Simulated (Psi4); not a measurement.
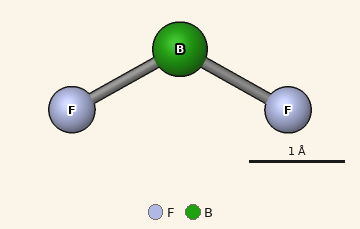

Figure 1. The input geometry (ball-and-stick view, seen on its broad side).

# Run report: BF$_{2}$, single-point calculation

BF$_{2}$, multiplicity 2, computed with CC3/6-31G, UHF (Psi4 1.11).

The geometry comes from this level: PBE0-D4/def2-TZVP.

## Input (calc.dat)
```
memory 1600 mb

molecule system {
  0 2
  F
  B 1 1.306127
  F 2 1.306177 1 121.13842
  no_reorient
  no_com
}

set {
  basis 6-31G
  reference uhf
  scf_type direct
  freeze_core true
}

energy_value, wavefunction = energy("cc3", return_wfn=True)
```

Launch command:
```bash
psi4 -n 1 calc.dat calc.out
```

## Output
```
Psi4 1.11 release

   => Loading Basis Set <=

    Name: 6-31G
    Role: ORBITAL
    Keyword: BASIS

         ---------------------------------------------------------
                                   SCF
                              UHF Reference
                        1 Threads,   1525 MiB Core
         ---------------------------------------------------------

  ==> Geometry <==

    Molecular point group: cs
    Full point group: Cs

    Geometry (in Angstrom), charge = 0, multiplicity = 2:

       Center              X                  Y                   Z               Mass
    ------------   -----------------  -----------------  -----------------  -----------------
         F           -0.433413394174     1.061623534352     0.000000000000    18.998403162730
         B           -0.433413394174    -0.244503465648     0.000000000000    11.009305360000
         F            0.684570313137    -0.919937241466     0.000000000000    18.998403162730

  Running in cs symmetry.

  Rotational constants: A =      4.79437  B =      0.34283  C =      0.31995 [cm^-1]
  Rotational constants: A = 143731.65518  B =  10277.70947  C =   9591.83357 [MHz]
  Nuclear repulsion =   55.302287879686446

  Charge       = 0
  Multiplicity = 2
  Electrons    = 23
  Nalpha       = 12
  Nbeta        = 11

  ==> Algorithm <==

  SCF Algorithm Type is DIRECT.
  DIIS enabled.
  MOM disabled.
  Fractional occupation disabled.
  Guess Type is SAD.
  Energy threshold   = 1.00e-08
  Density threshold  = 1.00e-08
  Integral threshold = 1.00e-12

  ==> Primary Basis <==

  Basis Set: 6-31G
    Blend: 6-31G
    Number of shells: 15
    Number of basis functions: 27
    Number of Cartesian functions: 27
    Spherical Harmonics?: false
    Max angular momentum: 1

   => Loading Basis Set <=

    Name: (6-31G AUX)
    Role: JKFIT
    Keyword: DF_BASIS_SCF

  Starting with a DF guess...

  ==> Integral Setup <==

  DFHelper Memory: AOs need 0.002 GiB; user supplied 1.118 GiB.
  SCF_SUBTYPE=INCORE selected. In-core MEM_DF algorithm will be used.
  Using in-core AOs.

  ==> MemDFJK: Density-Fitted J/K Matrices <==

    J tasked:                   Yes
    K tasked:                   Yes
    wK tasked:                   No
    Memory [MiB]:              1144
    Algorithm:                 Core
    Schwarz Cutoff:           1E-12
    Mask sparsity (%):       0.2743
    Fitting Condition:        1E-10

   => Auxiliary Basis Set <=

  Basis Set: (6-31G AUX)
    Blend: CC-PVDZ-JKFIT
    Number of shells: 72
    Number of basis functions: 243
    Number of Cartesian functions: 243
    Spherical Harmonics?: false
    Max angular momentum: 3

  Minimum eigenvalue in the overlap matrix is 5.5722663199E-02.
  Reciprocal condition number of the overlap matrix is 1.7170155764E-02.
    Using symmetric orthogonalization.

  ==> Pre-Iterations <==

  SCF Guess: Superposition of Atomic Densities via on-the-fly atomic UHF (no occupation information).

   -------------------------
    Irrep   Nso     Nmo
   -------------------------
     A'        21      21
     A"         6       6
   -------------------------
    Total      27      27
   -------------------------

  ==> Iterations <==

                           Total Energy        Delta E     RMS |[F,P]|

   @DF-UHF iter SAD:  -222.81658940814384   -2.22817e+02   0.00000e+00
   @DF-UHF iter   1:  -223.48493646037903   -6.68347e-01   1.61301e-02 ADIIS/DIIS
   @DF-UHF iter   2:  -223.52441885023097   -3.94824e-02   9.91370e-03 ADIIS/DIIS
   @DF-UHF iter   3:  -223.53900037337297   -1.45815e-02   1.22647e-03 ADIIS/DIIS
   @DF-UHF iter   4:  -223.53951926582934   -5.18892e-04   2.64295e-04 ADIIS/DIIS
   @DF-UHF iter   5:  -223.53957040432414   -5.11385e-05   6.88473e-05 DIIS
   @DF-UHF iter   6:  -223.53957383594403   -3.43162e-06   2.44641e-05 DIIS
   @DF-UHF iter   7:  -223.53957426912126   -4.33177e-07   5.38156e-06 DIIS
   @DF-UHF iter   8:  -223.53957428961985   -2.04986e-08   1.06148e-06 DIIS
   @DF-UHF iter   9:  -223.53957429039116   -7.71308e-10   3.55338e-07 DIIS
   @DF-UHF iter  10:  -223.53957429043379   -4.26326e-11   1.51093e-07 DIIS
   @DF-UHF iter  11:  -223.53957429044576   -1.19655e-11   3.31592e-08 DIIS
   @DF-UHF iter  12:  -223.53957429044652   -7.67386e-13   5.91130e-09 DIIS

  DF guess converged.

  ==> DirectJK: Integral-Direct J/K Matrices <==

    J tasked:                  Yes
    K tasked:                  Yes
    wK tasked:                  No
    Integrals threads:           1
    Screening Type:           CSAM
    Screening Cutoff:        1E-12
    Incremental Fock:           No

   @UHF iter  13:  -223.53970254290698   -2.23540e+02   7.16252e-06 DIIS
   @UHF iter  14:  -223.53970256058136   -1.76744e-08   2.55939e-06 DIIS
   @UHF iter  15:  -223.53970256199713   -1.41577e-09   1.12080e-06 DIIS
   @UHF iter  16:  -223.53970256231153   -3.14401e-10   2.39345e-07 DIIS
   @UHF iter  17:  -223.53970256234732   -3.57829e-11   7.94380e-08 DIIS
   @UHF iter  18:  -223.53970256235183   -4.51905e-12   2.57938e-08 DIIS
   @UHF iter  19:  -223.53970256235226   -4.26326e-13   6.23281e-09 DIIS
  Energy and wave function converged.

  ==> Post-Iterations <==

   @Spin Contamination Metric:   2.479623879E-03
   @S^2 Expected:                7.500000000E-01
   @S^2 Observed:                7.524796239E-01
   @S   Expected:                5.000000000E-01
   @S   Observed:                5.000000000E-01

    Orbital Energies [Eh]
    ---------------------

    Alpha Occupied:

       1Ap   -26.340276     2Ap   -26.340255     3Ap    -7.791165
       4Ap    -1.682835     5Ap    -1.649676     6Ap    -0.837908
       7Ap    -0.782109     8Ap    -0.756381     1App   -0.733229
       9Ap    -0.671805     2App   -0.670310    10Ap    -0.421852

    Alpha Virtual:

       3App    0.113875    11Ap     0.309034    12Ap     0.314448
      13Ap     0.519043     4App    0.545909    14Ap     0.776464
      15Ap     0.803450    16Ap     1.469132     5App    1.483266
      17Ap     1.536046    18Ap     1.599032     6App    1.608282
      19Ap     1.706302    20Ap     2.287244    21Ap     2.325381

    Beta Occupied:

       1Ap   -26.336702     2Ap   -26.336678     3Ap    -7.765998
       4Ap    -1.670839     5Ap    -1.638013     6Ap    -0.824275
       7Ap    -0.757900     1App   -0.730118     8Ap    -0.712318
       2App   -0.675737     9Ap    -0.663154

    Beta Virtual:

      10Ap     0.086294     3App    0.171177    11Ap     0.328293
      12Ap     0.353582     4App    0.570444    13Ap     0.632629
      14Ap     0.786133    15Ap     0.844507    16Ap     1.476230
       5App    1.483643    17Ap     1.546078     6App    1.610745
      18Ap     1.615150    19Ap     1.708587    20Ap     2.299317
      21Ap     2.332968

    Final Occupation by Irrep:
             Ap   App
    DOCC [     9,    2 ]
    SOCC [     1,    0 ]
    NA   [    10,    2 ]
    NB   [     9,    2 ]

  @UHF Final Energy:  -223.53970256235226

   => Energetics <=

    Nuclear Repulsion Energy =             55.3022878796864461
    One-Electron Energy =                -420.8944462214357145
    Two-Electron Energy =                 142.0524557793970075
    Total Energy =                       -223.5397025623522609

  UHF NO Occupations:
  HONO-2 :    9 Ap 1.9995550
  HONO-1 :    2App 1.9993511
  HONO-0 :   10 Ap 1.0000000
  LUNO+0 :    3App 0.0006489
  LUNO+1 :   11 Ap 0.0004450
  LUNO+2 :   12 Ap 0.0001152
  LUNO+3 :   13 Ap 0.0000208

Computation Completed

Properties will be evaluated at   0.000000,   0.000000,   0.000000 [a0]

Properties computed using the SCF density matrix

 Multipole Moments:

 ------------------------------------------------------------------------------------
     Multipole            Electronic (a.u.)      Nuclear  (a.u.)        Total (a.u.)
 ------------------------------------------------------------------------------------

 L = 1.  Multiply by 2.5417464519 to convert [e a0] to [Debye]
 Dipole X            :         -0.5374971            0.1763971           -0.3611001
 Dipole Y            :         -0.3031319            0.0995117           -0.2036202
 Dipole Z            :          0.0000000            0.0000000            0.0000000
 Magnitude           :                                                    0.4145534

 ------------------------------------------------------------------------------------

	total time  =          1 seconds =       0.02 minutes
 MINTS: Wrapper to libmints.

   Calculation information:
      Number of threads:                 1
      Number of atoms:                   3
      Number of AO shells:              15
      Number of SO shells:              15
      Number of primitives:             42
      Number of atomic orbitals:        27
      Number of basis functions:        27

      Number of irreps:                  2
      Integral cutoff                 1.00e-12
      Number of functions per irrep: [  21    6 ]

 OEINTS: Overlap, kinetic, potential, dipole, and quadrupole integrals
         stored in file 35.

      Computing two-electron integrals...done
      Computed 34906 non-zero two-electron integrals.
        Stored in file 33.

	Wfn Parameters:
	--------------------
	Wavefunction         = CC3
	Number of irreps     = 2
	Number of MOs        = 27
	Number of active MOs = 24
	AO-Basis             = NONE
	Semicanonical        = false
	Reference            = UHF
	Print Level          = 1

	IRREP	# MOs	# FZDC	# DOCC	# SOCC	# VIRT	# FZVR
	-----	-----	------	------	------	------	------
	 Ap	   21	    3	    6	    1	    11	    0
	 App	   6	    0	    2	    0	    4	    0
	Transforming integrals...
	IWL integrals will be deleted.
	(OO|OO)...
	Presorting SO-basis two-electron integrals.
	Sorting File: SO Ints (nn|nn) nbuckets = 1
	Constructing frozen core operators
	Starting AA/AB first half-transformation.
	Sorting AA/AB half-transformed integrals.
	Starting BB first half-transformation.
	Sorting BB half-transformed integrals.
	First half integral transformation complete.
	Starting AA second half-transformation.
	Starting AB second half-transformation.
	Starting BB second half-transformation.
	Two-electron integral transformation complete.
	(OO|OV)...
	Starting AA second half-transformation.
	Starting AB second half-transformation.
	Starting BB second half-transformation.
	Two-electron integral transformation complete.
	(OO|VV)...
	Starting AA second half-transformation.
	Starting AB second half-transformation.
	Starting BB second half-transformation.
	Two-electron integral transformation complete.
	(OV|OO)...
	Starting AA/AB first half-transformation.
	Sorting AA/AB half-transformed integrals.
	Starting BB first half-transformation.
	Sorting BB half-transformed integrals.
	First half integral transformation complete.
	Starting AA second half-transformation.
	Starting AB second half-transformation.
	Starting BB second half-transformation.
	Two-electron integral transformation complete.
	(OV|OV)...
	Starting AA second half-transformation.
	Starting AB second half-transformation.
	Starting BB second half-transformation.
	Two-electron integral transformation complete.
	(OV|VV)...
	Starting AA second half-transformation.
	Starting AB second half-transformation.
	Starting BB second half-transformation.
	Two-electron integral transformation complete.
	(VV|OO)...
	Starting AA/AB first half-transformation.
	Sorting AA/AB half-transformed integrals.
	Starting BB first half-transformation.
	Sorting BB half-transformed integrals.
	First half integral transformation complete.
	Starting AA second half-transformation.
	Starting AB second half-transformation.
	Starting BB second half-transformation.
	Two-electron integral transformation complete.
	(VV|OV)...
	Starting AA second half-transformation.
	Starting AB second half-transformation.
	Starting BB second half-transformation.
	Two-electron integral transformation complete.
	(VV|VV)...
	Starting AA second half-transformation.
	Starting AB second half-transformation.
	Starting BB second half-transformation.
	Two-electron integral transformation complete.
	Frozen core energy     =   -199.81877322733513

	Size of irrep 0 of <AB|CD> integrals:      0.004 (MW) /      0.030 (MB)
	Size of irrep 1 of <AB|CD> integrals:      0.002 (MW) /      0.015 (MB)
	Total:                                     0.006 (MW) /      0.045 (MB)

	Size of irrep 0 of <ab|cd> integrals:      0.005 (MW) /      0.041 (MB)
	Size of irrep 1 of <ab|cd> integrals:      0.002 (MW) /      0.018 (MB)
	Total:                                     0.007 (MW) /      0.060 (MB)

	Size of irrep 0 of <Ab|Cd> integrals:      0.022 (MW) /      0.175 (MB)
	Size of irrep 1 of <Ab|Cd> integrals:      0.008 (MW) /      0.068 (MB)
	Total:                                     0.030 (MW) /      0.243 (MB)

	Size of irrep 0 of <IA|BC> integrals:      0.012 (MW) /      0.093 (MB)
	Size of irrep 1 of <IA|BC> integrals:      0.004 (MW) /      0.035 (MB)
	Total:                                     0.016 (MW) /      0.128 (MB)

	Size of irrep 0 of <ia|bc> integrals:      0.013 (MW) /      0.102 (MB)
	Size of irrep 1 of <ia|bc> integrals:      0.005 (MW) /      0.037 (MB)
	Total:                                     0.017 (MW) /      0.139 (MB)

	Size of irrep 0 of <Ia|Bc> integrals:      0.014 (MW) /      0.109 (MB)
	Size of irrep 1 of <Ia|Bc> integrals:      0.005 (MW) /      0.038 (MB)
	Total:                                     0.018 (MW) /      0.147 (MB)

	Size of irrep 0 of <iA|bC> integrals:      0.011 (MW) /      0.088 (MB)
	Size of irrep 1 of <iA|bC> integrals:      0.004 (MW) /      0.034 (MB)
	Total:                                     0.015 (MW) /      0.121 (MB)

	Size of irrep 0 of tIjAb amplitudes:       0.007 (MW) /      0.054 (MB)
	Size of irrep 1 of tIjAb amplitudes:       0.002 (MW) /      0.019 (MB)
	Total:                                     0.009 (MW) /      0.074 (MB)

	Nuclear Rep. energy          =     55.30228787968645
	SCF energy                   =   -223.53970256235226
	One-electron energy          =   -142.16797530489941
	Two-electron (AA) energy     =     14.72423407532121
	Two-electron (BB) energy     =     12.15237954842530
	Two-electron (AB) energy     =     36.26814446645130
	Two-electron energy          =     63.14475809019782
	Reference energy             =   -223.53970256235027

	total time  =          0 seconds =       0.00 minutes
            **************************
            *                        *
            *        CCENERGY        *
            *                        *
            **************************

    Nuclear Rep. energy (wfn)     =   55.302287879686446
    SCF energy          (wfn)     = -223.539702562352261
    Reference energy    (file100) = -223.539702562350271

    Input parameters:
    -----------------
    Wave function   =     CC3
    Reference wfn   =     UHF
    Brueckner       =     No
    Memory (Mbytes) =     1600.0
    Maxiter         =     50
    R_Convergence   =     1.0e-07
    E_Convergence   =     1.0e-06
    Restart         =     Yes
    DIIS            =     Yes
    AO Basis        =     NONE
    ABCD            =     NEW
    Cache Level     =     2
    Cache Type      =     LRU
    Print Level     =     1
    Num. of threads =     1
    # Amps to Print =     10
    Print MP2 Amps? =     No
    Analyze T2 Amps =     No
    Print Pair Ener =     No
    Local CC        =     No
    T3 Ws incore    =     No
    SCS-MP2         =     False
    SCSN-MP2        =     False
    SCS-CCSD        =     False

MP2 correlation energy -0.2831099557035353
                Solving CC Amplitude Equations
                ------------------------------
  Iter             Energy              RMS        T1Diag      D1Diag    New D1Diag    D2Diag
  ----     ---------------------    ---------   ----------  ----------  ----------   --------
     0        -0.283109955703535    0.000e+00    0.000000    0.000000    0.000000    0.000000
     1        -0.279286683384566    6.711e-02    0.013922    0.000000    0.000000    0.000000
     2        -0.287741500008527    2.259e-02    0.016701    0.000000    0.000000    0.000000
     3        -0.290292658220017    1.222e-02    0.020605    0.000000    0.000000    0.000000
     4        -0.290089319753554    3.065e-03    0.021263    0.000000    0.000000    0.000000
     5        -0.290096397427448    1.043e-03    0.021437    0.000000    0.000000    0.000000
     6        -0.290106259697446    3.616e-04    0.021438    0.000000    0.000000    0.000000
     7        -0.290108419776307    1.033e-04    0.021427    0.000000    0.000000    0.000000
     8        -0.290110645769709    2.964e-05    0.021425    0.000000    0.000000    0.000000
     9        -0.290110534859395    8.664e-06    0.021425    0.000000    0.000000    0.000000
    10        -0.290110622615651    3.099e-06    0.021425    0.000000    0.000000    0.000000
    11        -0.290110575355652    1.103e-06    0.021425    0.000000    0.000000    0.000000
    12        -0.290110604418625    3.730e-07    0.021425    0.000000    0.000000    0.000000
    13        -0.290110606189933    1.340e-07    0.021425    0.000000    0.000000    0.000000
    14        -0.290110607458374    4.231e-08    0.021425    0.000000    0.000000    0.000000

    Iterations converged.

    Largest TIA Amplitudes:
              7  11        -0.0468127149
              6   1         0.0207914150
              5   0        -0.0152759028
              4   1        -0.0131361311
              6   2         0.0128529979
              7  12        -0.0097435544
              3   0         0.0068958500
              3   4         0.0063634062
              2   3         0.0061523034
              0   1        -0.0054662766

    Largest Tia Amplitudes:
              6  12        -0.0452356877
              4   0         0.0351154534
              4   1        -0.0163424575
              6  13        -0.0115896610
              4   3        -0.0108346213
              5   2        -0.0106069825
              2   1         0.0071029939
              2   4         0.0066098011
              2   0         0.0053545197
              0   1        -0.0050727886

    Largest TIJAB Amplitudes:
      8   6  11   0        -0.0256549115
      8   5  11   1         0.0196279168
      7   3  11   4         0.0163746571
      8   3  11   3         0.0145251539
      7   2  11   3         0.0139971865
      6   5   1   0        -0.0139409773
      7   6  11   1        -0.0132866088
      7   6  12   2        -0.0123977747
      8   2  11   4         0.0117529032
      8   5  11   5        -0.0116695215

    Largest Tijab Amplitudes:
      7   5  12   1         0.0162784493
      6   3  12   5         0.0156026714
      6   4  12   0         0.0155874656
      7   3  12   0         0.0150468182
      7   3  12   4         0.0147573296
      6   2  12   4         0.0134328174
      5   3   1   0        -0.0107622119
      5   3   4   0        -0.0104611825
      7   5  12   6        -0.0103739801
      7   2  12   5         0.0101582455

    Largest TIjAb Amplitudes:
      8   7  11  12        -0.0368817531
      7   6  11  12        -0.0363095788
      6   6  11   0         0.0329803469
      2   2   3   4        -0.0263141026
      3   3   4   5        -0.0247152647
      7   4  11   0         0.0241873839
      8   7  13  14        -0.0230281801
      6   2  11  12        -0.0221720782
      5   5   5   6        -0.0208710234
      8   5  11   1         0.0206800926

    SCF energy       (wfn)                    = -223.539702562352261
    Reference energy (file100)                = -223.539702562350271

    Opposite-spin MP2 correlation energy      =   -0.204786072778163
    Same-spin MP2 correlation energy          =   -0.078323882925372
    Singles MP2 correlation energy            =   -0.000000000000000
    MP2 correlation energy                    =   -0.283109955703535
      * MP2 total energy                      = -223.822812518053809
    CC3 correlation energy                    =   -0.290110607458374
      * CC3 total energy                      = -223.829813169808659

    Psi4 run time: 0:00:09.42
```

## Key numbers

- outcome: converged
- total energy: −223.829813 hartree
- SCF energy: −223.539703 hartree
- MP2 energy: −223.822813 hartree
- correlation energy: −0.290111 hartree
- basis functions: 27
- T1 diagnostic: 0.021
- ⟨S²⟩: 0.752
- hardware: 1 thread of Intel Xeon (Granite Rapids), 64 GiB of memory available, shared host
- wall time: 10 s
- peak memory: 0.19 GiB
